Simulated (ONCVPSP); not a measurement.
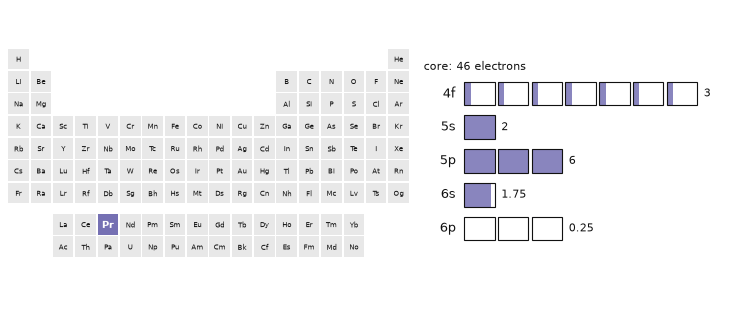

**Figure 1.** Left, the place of praseodymium in the periodic table; right, the valence shells of the reference configuration: a box for each of the 2l + 1 orbitals, shaded by the share of the shell that is filled, with the electron count at the right.

## Run report: Pr, pseudopotential generation

- system: praseodymium (Pr, Z = 59), core [Kr] 4d10, reference valence 4f3 5s2 5p6 6s1.75 6p0.25, valence charge 13.
- method: ONCV potential, LDA (Perdew-Wang 92), scalar-relativistic, made with ONCVPSP 4.0.1

## The input
```
# ATOM AND REFERENCE CONFIGURATION
# atsym  z   nc   nv     iexc    psfile
  Pr 59.00    9    5  -001012      upf
#
#   n    l    f
    1    0    2.00
    2    0    2.00
    2    1    6.00
    3    0    2.00
    3    1    6.00
    3    2   10.00
    4    0    2.00
    4    1    6.00
    4    2   10.00
    4    3    3.00
    5    0    2.00
    5    1    6.00
    6    0    1.75
    6    1    0.25
#
# PSEUDOPOTENTIAL AND OPTIMIZATION
# lmax
    3
#
#   l,   rc,      ep,       ncon, nbas, qcut
    0    2.50    0.00    5    8    4.60
    1    2.35    0.00    4    7    4.70
    2    1.90    0.12    4    9    4.90
    3    1.60    0.00    4    9   12.80
#
# LOCAL POTENTIAL
# lloc, lpopt,  rc(5),   dvloc0
    4    5    1.15    2.00
#
# VANDERBILT-KLEINMAN-BYLANDER PROJECTORs
# l, nproj, debl
    0    2    3.50
    1    2    2.60
    2    2    0.30
    3    1    3.00
#
# MODEL CORE CHARGE
# icmod, fcfact, rcfact
    2    0.65    1.20
#
# LOG DERIVATIVE ANALYSIS
# epsh1, epsh2, depsh
   -3.00    5.00    0.02
#
# OUTPUT GRID
# rlmax, drl
    6.00    0.01
#
# TEST CONFIGURATIONS
# ncnf
    4
# nvcnf
#   n    l    f
    5
    4    3    3.00
    5    0    2.00
    5    1    6.00
    6    0    2.00
    6    1    0.00
#
    5
    4    3    3.00
    5    0    2.00
    5    1    6.00
    6    0    1.00
    6    1    0.00
#
    5
    4    3    3.00
    5    0    2.00
    5    1    6.00
    6    0    0.00
    6    1    0.00
#
    5
    4    3    3.00
    5    0    2.00
    5    1    6.00
    6    0    0.00
    6    1    2.00
#
```

Launched with:
```bash
oncvpsp.x < Pr.dat > Pr.out
```

## Output (extracts)
```
ONCVPSP  (Optimized Norm-Conservinng Vanderbilt PSeudopotential)
scalar-relativistic version 4.0.1

#   n    l    f        energy (Ha)
    1    0    2.00    -1.5352213E+03
    2    0    2.00    -2.4702620E+02
    2    1    6.00    -2.2113895E+02
    3    0    2.00    -5.3282593E+01
    3    1    6.00    -4.5082999E+01
    3    2   10.00    -3.3542898E+01
    4    0    2.00    -1.0583180E+01
    4    1    6.00    -7.9023027E+00
    4    2   10.00    -4.0679827E+00
    4    3    3.00    -6.3555131E-02
    5    0    2.00    -1.4495442E+00
    5    1    6.00    -8.0275422E-01
    6    0    1.75    -1.3854270E-01
    6    1    0.25    -5.2975657E-02

Reference configufation results
  iterations    31
  all-electron total energy (Ha)   -9.23058393D+03

Begin loop to  construct optimized pseudo wave functions
and semi-local pseudopoentials for all angular momenta

Calculating optimized projector #   1

 for l=   0

    Fraction of norm inside rc  0.960411
    Optimizing pswf for qcut=   4.61 a_B^-1,  ecut=  10.62 Ha
    Residual kinetic energy error=  1.35D-04 Ha

    Energy error per electron        Cutoff
         Ha          eV             Ha
         0.01000     0.27211        6.47
         0.00100     0.02721        8.78
         0.00010     0.00272       12.31
         0.00001     0.00027       25.97

Calculating optimized projector #   2

 for l=   0

    Fraction of norm inside rc  0.073052
    Optimizing pswf for qcut=   4.61 a_B^-1,  ecut=  10.62 Ha
    Residual kinetic energy error=  6.53D-05 Ha

    Energy error per electron        Cutoff
         Ha          eV             Ha
         0.01000     0.27211        4.08
         0.00100     0.02721        7.97
         0.00010     0.00272       10.17
         0.00001     0.00027       21.09

Calculating optimized projector #   1

 for l=   1

    Fraction of norm inside rc  0.840496
    Optimizing pswf for qcut=   4.70 a_B^-1,  ecut=  11.03 Ha
    Residual kinetic energy error=  3.86D-05 Ha

    Energy error per electron        Cutoff
         Ha          eV             Ha
         0.01000     0.27211        3.84
         0.00100     0.02721        5.50
         0.00010     0.00272        9.74
         0.00001     0.00027       22.84

Calculating optimized projector #   2

 for l=   1

    Fraction of norm inside rc  0.029175
    Optimizing pswf for qcut=   4.70 a_B^-1,  ecut=  11.03 Ha
    Residual kinetic energy error=  1.08D-05 Ha

    Energy error per electron        Cutoff
         Ha          eV             Ha
         0.01000     0.27211        2.55
         0.00100     0.02721        4.01
         0.00010     0.00272        7.21
         0.00001     0.00027       11.32

WARNING wellstate: moderately localized bound state found for n= 5 l=  2
WARNING scattering state with energy  0.05000000
WARNING will be used for the first projector

   Wellstate for l =  2  n =  5
     eigenvalue =   0.0500
     asymptotic potential =   0.5500
     half-point radius =  3.0455

   Wellstate for l =  2  n =  6
     eigenvalue =   0.3500
     asymptotic potential =   0.8500
     half-point radius =  6.7348

Calculating optimized projector #   1

 for l=   2

    Fraction of norm inside rc  0.341090
    Optimizing pswf for qcut=   4.90 a_B^-1,  ecut=  12.02 Ha
    Residual kinetic energy error=  1.50D-05 Ha

    Energy error per electron        Cutoff
         Ha          eV             Ha
         0.01000     0.27211        4.86
         0.00100     0.02721        6.60
         0.00010     0.00272        8.32
         0.00001     0.00027       14.63

Calculating optimized projector #   2

 for l=   2

    Fraction of norm inside rc  0.119679
    Optimizing pswf for qcut=   4.90 a_B^-1,  ecut=  12.02 Ha
    Residual kinetic energy error=  5.41D-05 Ha

    Energy error per electron        Cutoff
         Ha          eV             Ha
         0.01000     0.27211        4.49
         0.00100     0.02721        6.36
         0.00010     0.00272        8.60
         0.00001     0.00027       73.59

Calculating optimized projector #   1

 for l=   3

    Fraction of norm inside rc  0.790517
    Optimizing pswf for qcut=  12.79 a_B^-1,  ecut=  81.76 Ha
    Residual kinetic energy error=  5.53D-05 Ha

    Energy error per electron        Cutoff
         Ha          eV             Ha
         0.01000     0.27211       50.61
         0.00100     0.02721       59.08
         0.00010     0.00272       69.17

Construct Vanderbilt / Kleinmman-Bylander projectors

B matrix Hermiticity error, ll=   0
   1   2    8.8405E-05

  Orthonormal projector coefficients  1.0533E+01  1.1244E+00

B matrix Hermiticity error, ll=   1
   1   2    3.0867E-05

  Orthonormal projector coefficients  7.2282E+00  7.3626E-01

B matrix Hermiticity error, ll=   2
   1   2    1.7738E-05

  Orthonormal projector coefficients  6.1825E+00  2.1909E+00

Model core correction analysis
  based on d2Exc/dn_idn_j

d2excae - all-electron derivatives

   -1.594773D-02   -1.310824D-02   -1.074214D-02   -2.299334D-03
   -1.093386D-03
   -1.310797D-02   -2.297823D-02   -2.041052D-02   -1.915947D-03
   -8.972198D-04
   -1.074188D-02   -2.041051D-02   -2.060119D-02   -3.409537D-03
   -1.251862D-03
   -2.298650D-03   -1.915851D-03   -3.408973D-03   -2.301540D-02
   -1.883239D-02
   -1.092726D-03   -8.972371D-04   -1.251797D-03   -1.880739D-02
   -2.606187D-02

d2excps - pseudofunction derivatives with no core correction

   -4.821298D-02   -2.731869D-02   -1.888248D-02   -3.566090D-03
   -1.610890D-03
   -2.732050D-02   -2.765372D-02   -2.339017D-02   -2.339717D-03
   -1.078719D-03
   -1.888345D-02   -2.339028D-02   -2.274825D-02   -3.658575D-03
   -1.378363D-03
   -3.565668D-03   -2.339665D-03   -3.658021D-03   -2.305540D-02
   -1.884769D-02
   -1.610305D-03   -1.078752D-03   -1.378305D-03   -1.882272D-02
   -2.606587D-02

rms 2nd derivative error    8.064951E-03

amplitude prefactor, scale prefactor
   18.4966    1.0893

d2excps - pseudofunction derivatives with core correction

   -2.224341D-02   -1.638387D-02   -1.300565D-02   -2.555596D-03
   -1.226916D-03
   -1.638371D-02   -2.126841D-02   -1.970217D-02   -1.800524D-03
   -8.525741D-04
   -1.300544D-02   -1.970210D-02   -2.039250D-02   -3.366772D-03
   -1.238010D-03
   -2.554919D-03   -1.800418D-03   -3.366207D-03   -2.300716D-02
   -1.882914D-02
   -1.226239D-03   -8.525863D-04   -1.237944D-03   -1.880417D-02
   -2.605732D-02

rms 2nd derivative error    1.737992E-03

Pseudoatom total energy  -47.777564

Diagnostic tests using Vanderbilt-Kleinman-Bylander pseudopotentials
  1 or more projectors used as specified by nproj input data

   l    rcore       rmatch      e in        delta e   norm test  slope test

   0   2.5087962   2.5849687  -1.4495442   0.0000016   1.0001439   1.0001381
   0   2.5087962   2.5849687  -0.1385427   0.0000009   1.0000178   1.0000140

   1   2.3631189   2.4348684  -0.8027542  -0.0000012   1.0000744   1.0000800
   1   2.3631189   2.4348684  -0.0529757   0.0000007   1.0000263   1.0000247

   2   1.9052777   1.9631260   0.0500000   0.0000080   1.0001272   1.0001272
   2   1.9052777   1.9631260   0.3500000   0.0000091   1.0001470   1.0001470

   3   1.6018315   1.6504666  -0.0635551   0.0000036   1.0000176   1.0000017

 Testing for bound ghosts
   n   l    E NL Schr. Eq   E Basis Diag.   E Cutoff

       0                       -2.199188     42.06  WARNING - GHOST(-)
   1   0       -1.449543       -1.449537     42.06
   2   0       -0.138542       -0.120437     42.06

   2   1       -0.802755       -0.802743     39.99
   3   1       -0.052975        0.020289     39.99

   3   2       -0.087909       -0.059941    121.66

   4   3       -0.063552       -0.060273    151.52

 Testing for highly-localized positive-energy ghosts
       l    <radius>/rc     E Basis Diag.   E Cutoff

       1        0.644687        2.737966     39.99  WARNING - GHOST(+)

Test configuration 0

   n   l     f        eae           eps        diff
   1   0  2.0000-1535.22125233
   2   0  2.0000 -247.02620395
   2   1  6.0000 -221.13895335
   3   0  2.0000  -53.28259250
   3   1  6.0000  -45.08299914
   3   2 10.0000  -33.54289784
   4   0  2.0000  -10.58318021
   4   1  6.0000   -7.90230275
   4   2 10.0000   -4.06798274
   4   3  3.0000   -0.06355513   -0.06355158    3.55D-06
   5   0  2.0000   -1.44954422   -1.44954263    1.58D-06
   5   1  6.0000   -0.80275422   -0.80275538   -1.16D-06
   6   0  1.7500   -0.13854270   -0.13854181    8.90D-07
   6   1  0.2500   -0.05297566   -0.05297496    6.94D-07

    Total energies and differences
      AE_ref= -9.23058393D+03  AE_tst= -9.23058393D+03  dif=  0.00D+00
      PS_ref= -4.77775640D+01  PS_tst= -4.77775640D+01  dif=  2.49D-13
      PSP excitation error= -2.49D-13

Test configuration 1

   n   l     f        eae           eps        diff
   1   0  2.0000-1535.21030402
   2   0  2.0000 -247.01536179
   2   1  6.0000 -221.12810090
   3   0  2.0000  -53.27192333
   3   1  6.0000  -45.07232702
   3   2 10.0000  -33.53220648
   4   0  2.0000  -10.57241240
   4   1  6.0000   -7.89150500
   4   2 10.0000   -4.05713038
   4   3  3.0000   -0.05266951   -0.05258676    8.28D-05
   5   0  2.0000   -1.43821052   -1.43825808   -4.76D-05
   5   1  6.0000   -0.79153853   -0.79158283   -4.43D-05
   6   0  2.0000   -0.13195483   -0.13196132   -6.49D-06

    Total energies and differences
      AE_ref= -9.23058393D+03  AE_tst= -9.23060527D+03  dif= -2.13D-02
      PS_ref= -4.77775640D+01  PS_tst= -4.77988249D+01  dif= -2.13D-02
      PSP excitation error= -7.72D-05

Test configuration 2

   n   l     f        eae           eps        diff
   1   0  2.0000-1535.42708737
   2   0  2.0000 -247.23105608
   2   1  6.0000 -221.34394281
   3   0  2.0000  -53.48614099
   3   1  6.0000  -45.28657699
   3   2 10.0000  -33.74659816
   4   0  2.0000  -10.78717038
   4   1  6.0000   -8.10647092
   4   2 10.0000   -4.27246461
   4   3  3.0000   -0.26807885   -0.26842390   -3.45D-04
   5   0  2.0000   -1.65643752   -1.65623651    2.01D-04
   5   1  6.0000   -1.00901646   -1.00891063    1.06D-04
   6   0  1.0000   -0.30609210   -0.30605581    3.63D-05

    Total energies and differences
      AE_ref= -9.23058393D+03  AE_tst= -9.23038767D+03  dif=  1.96D-01
      PS_ref= -4.77775640D+01  PS_tst= -4.75815793D+01  dif=  1.96D-01
      PSP excitation error=  2.76D-04

Test configuration 3

   n   l     f        eae           eps        diff
   1   0  2.0000-1535.68130378
   2   0  2.0000 -247.48362137
   2   1  6.0000 -221.59669131
   3   0  2.0000  -53.73669913
   3   1  6.0000  -45.53717460
   3   2 10.0000  -33.99738764
   4   0  2.0000  -11.03823393
   4   1  6.0000   -8.35777021
   4   2 10.0000   -4.52416598
   4   3  3.0000   -0.51889856   -0.52007389   -1.18D-03
   5   0  2.0000   -1.91043441   -1.91007794    3.56D-04
   5   1  6.0000   -1.26068732   -1.26044732    2.40D-04

    Total energies and differences
      AE_ref= -9.23058393D+03  AE_tst= -9.22998994D+03  dif=  5.94D-01
      PS_ref= -4.77775640D+01  PS_tst= -4.71838002D+01  dif=  5.94D-01
      PSP excitation error=  2.31D-04

Test configuration 4

   n   l     f        eae           eps        diff
   1   0  2.0000-1535.29237160
   2   0  2.0000 -247.09663440
   2   1  6.0000 -221.20942321
   3   0  2.0000  -53.35195535
   3   1  6.0000  -45.15237635
   3   2 10.0000  -33.61239903
   4   0  2.0000  -10.65316558
   4   1  6.0000   -7.97247114
   4   2 10.0000   -4.13848301
   4   3  3.0000   -0.13398992   -0.13469716   -7.07D-04
   5   0  2.0000   -1.52276269   -1.52253570    2.27D-04
   5   1  6.0000   -0.87476353   -0.87452084    2.43D-04
   6   1  2.0000   -0.08291416   -0.08289806    1.61D-05

    Total energies and differences
      AE_ref= -9.23058393D+03  AE_tst= -9.23042603D+03  dif=  1.58D-01
      PS_ref= -4.77775640D+01  PS_tst= -4.76199100D+01  dif=  1.58D-01
      PSP excitation error=  2.52D-04
```

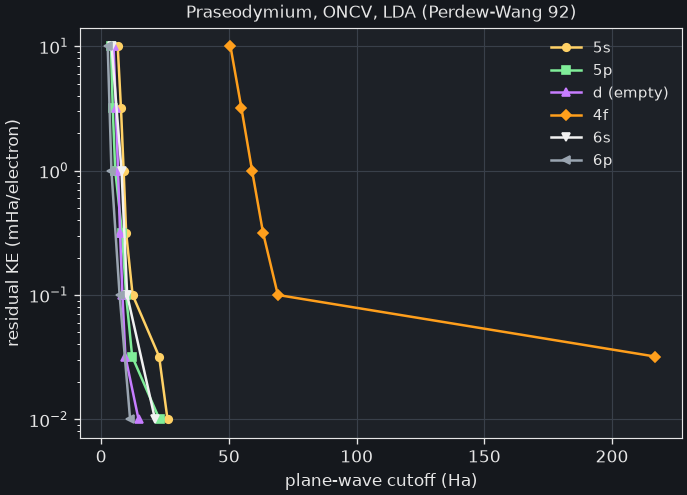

**Figure 2.** Residual kinetic energy of the pseudo-waves (the first of each channel, and further valence shells) beyond the plane-wave cutoff, as the generator prints it.

- Cutoffs for 1 mHa per electron: 4f: 59 Ha; 5s: 8.8 Ha; 6s: 8.0 Ha; d (empty): 6.6 Ha; 5p: 5.5 Ha; 6p: 4.0 Ha.
- Cutoffs for the occupied states: 59 Ha for 1 mHa and 69 Ha for 0.1 mHa per electron. The first is set by 4f.
- Hardest wave at 1 mHa per electron: 4f, with rc = 1.60 bohr and qcut = 12.8 1/bohr. The optimisation minimises, but can't always remove, the kinetic energy above qcut²/2 = 81.9 Ha, and a larger rc would as a rule soften the wave at some cost in transferability. The potential isn't sound: its ghost test gives GHOST(-) flagged for s at -59.8 eV; GHOST(+) flagged for p at 74.5 eV.

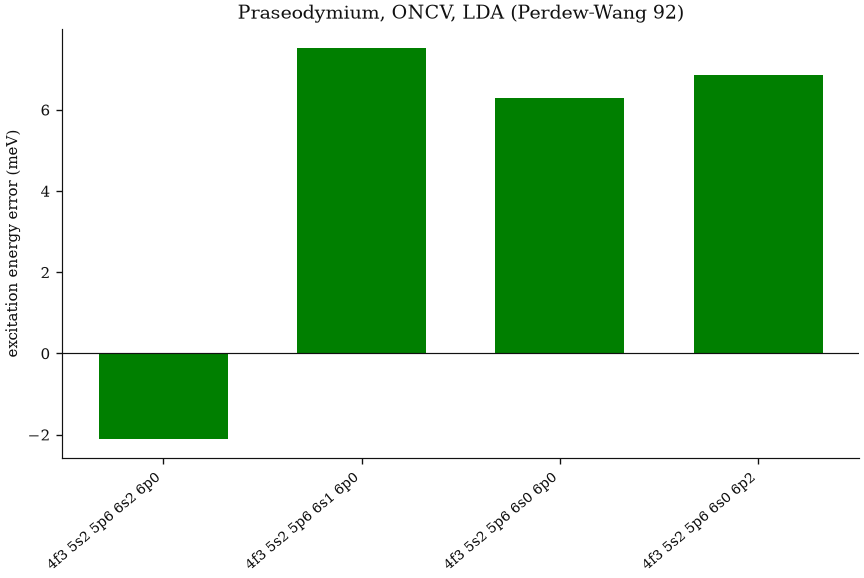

**Figure 3.** Errors, all-electron minus pseudo, of the energies of valence configurations relative to the unpolarised reference 4f3 5s2 5p6 6s1.75 6p0.25.

- Worst configuration: 4f3 5s2 5p6 6s1 6p0 (charge +1): the error is +7.5 meV on an all-electron energy of +5.34 eV relative to the reference, or 0.14 %.
- Errors in meV: 4f3 5s2 5p6 6s2 6p0: -2.1; 4f3 5s2 5p6 6s1 6p0: +7.5; 4f3 5s2 5p6 6s0 6p0: +6.3; 4f3 5s2 5p6 6s0 6p2: +6.9.
- Configurations within 10 meV and within 50 meV: 4 and 4 of 4.

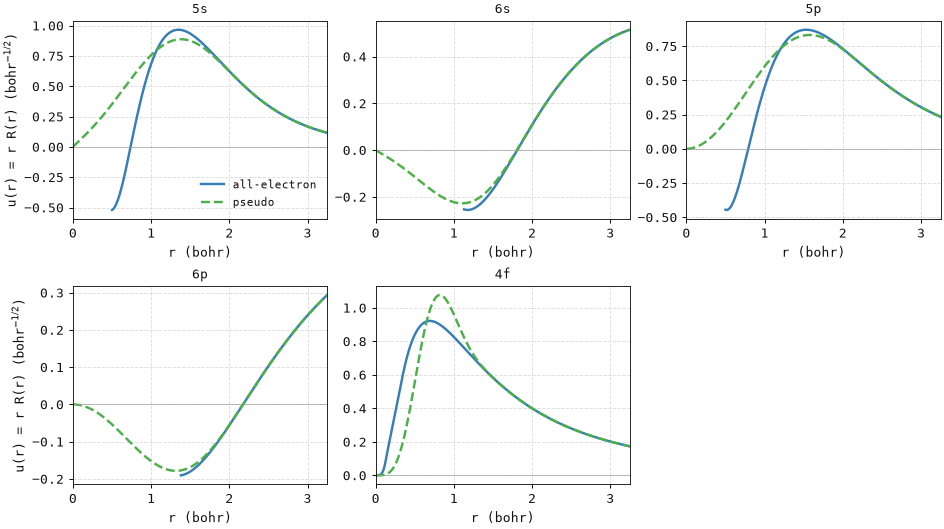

**Figure 4.** Partial waves u(r) = r R(r), all-electron (solid) and pseudo (dashed). The innermost oscillations of some all-electron curves aren't drawn. Reference configuration 4f3 5s2 5p6 6s1.75 6p0.25.

- Matching radii: 5s at 2.50 bohr; 6s at 2.50 bohr; 5p at 2.35 bohr; 6p at 2.35 bohr; 4f at 1.60 bohr. The curves merge smoothly, so the plot gives these only roughly.
- Nodes of the pseudo-waves: 5s has no node; 6s has a node at about 1.8 bohr; 5p has no node; 6p has a node at about 2.2 bohr; 4f has no node. A node in 6s and 6p is expected, since a lower shell of the same l is also in the valence and the two must stay orthogonal.
- Cutoffs needed: 59 Ha (loose) and 69 Ha (tight), as the cutoffs at which the residual kinetic energy of the hardest occupied pseudo-wave falls to 1 and 0.1 mHa per electron.

## Key numbers

- outcome: generated, with a ghost state
- cutoffs needed: 59 Ha and 69 Ha (the cutoffs at which the residual kinetic energy of the hardest occupied pseudo-wave falls to 1 and 0.1 mHa per electron)
- ghost test: GHOST(-) flagged for s at -59.8 eV; GHOST(+) flagged for p at 74.5 eV
- largest excitation error: +7.5 meV (all-electron minus pseudo) for 4f3 5s2 5p6 6s1 6p0, out of 4 test configurations
- rms error of d²Exc/dni dnj: 8.06 mHa without and 1.74 mHa with the model core
- clearest signs, in the scattering phases, of states that the all-electron atom lacks: p near 2.7 Ha
- range over which the phases arctan(r R′/R) at the test radius agree within 0.05 rad (a looser test near the poles than one of phase shifts): p: up to about 1.4 Ha; d: up to about 3.2 Ha; f: up to about 1.2 Ha; s: not judged, the stored energies step over a narrow level
- hardware: 1 CPU thread, shared host
- wall time: 5.1 s

## Remarks

The potential has a bound ghost state, so it can't be used as it stands. The scattering phases part by more than π/2 and stay apart in d from about 4.0 Ha: a level there is either far displaced or one that only the pseudo-atom has. Warnings of the program, in the generation or the tests: wellstate: moderately localized bound state found for n= 5 l= 2.
